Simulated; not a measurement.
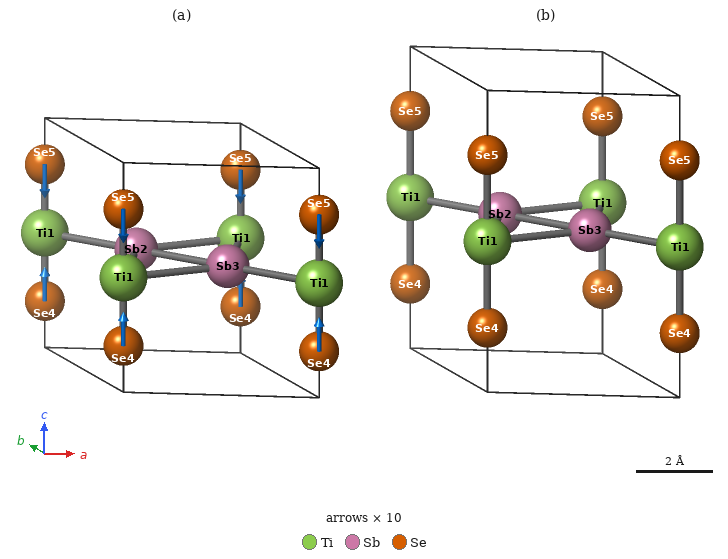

The structure of solid TiSb$_{2}$Se$_{2}$ (a generated structure, set up in P6/mmm) (coarse preliminary run) before (left) and after (right) a relaxation, at one scale. The blue arrows give the displacements (the part carried along by the change of the cell is left out), 10 times their true length.

The picture is a ball-and-stick view of the cell of the calculation, seen slightly off an axis.

The calculation used DFT PBE, scalar-relativistic, plane waves, PAW. Settings: plane-wave cutoff 420 eV; k-point mesh 6 × 6 × 4; occupations gaussian; smearing width 0.1 eV; collinear spin; cell and atoms relaxed; force threshold 0.04 eV/Å; at most 70 steps.

What changed between the two?

After 9 accepted moves (11 points after the start) the energy has fallen by 5.838 eV per cell of the calculation. Largest force component: 14 eV/Å at the start, 0.032 eV/Å at the end. Pressure: 21.27 GPa at the start and 0.09 GPa at the end. At 2 points the geometry stayed and the basis and grid were re-selected for the new cell (energy shift of 71.1 meV per cell of the calculation at most each time). The largest moves relative to the cell, 0.094 Å, are those of Se4 and Se5. Se5 goes along −c. Sb and Ti stay in place. The volume changes by +26.9 %, with a = b 5.239 → 5.147 Å (−1.7 %), c 6.304 → 8.290 Å (+31.5 %). Near-neighbour distances that change, for instance: Se4–Se5 2.553 → 3.546 Å, Ti1–Se4 1.875 → 2.372 Å, Sb2–Sb3 3.025 → 2.972 Å, Ti1–Sb2 3.025 → 2.972 Å. The space group stays P6/mmm (No. 191). The program noted that the starting moments weren't kept. The run took 12 min on 1 thread of Intel(R) Xeon(R) Processor @ 2.50GHz (Skylake/Cascade Lake) (shared host), peak memory 0.69 GiB.

Limits of the set-up: layers or molecules are held without a dispersion correction, so their spacing is unreliable.
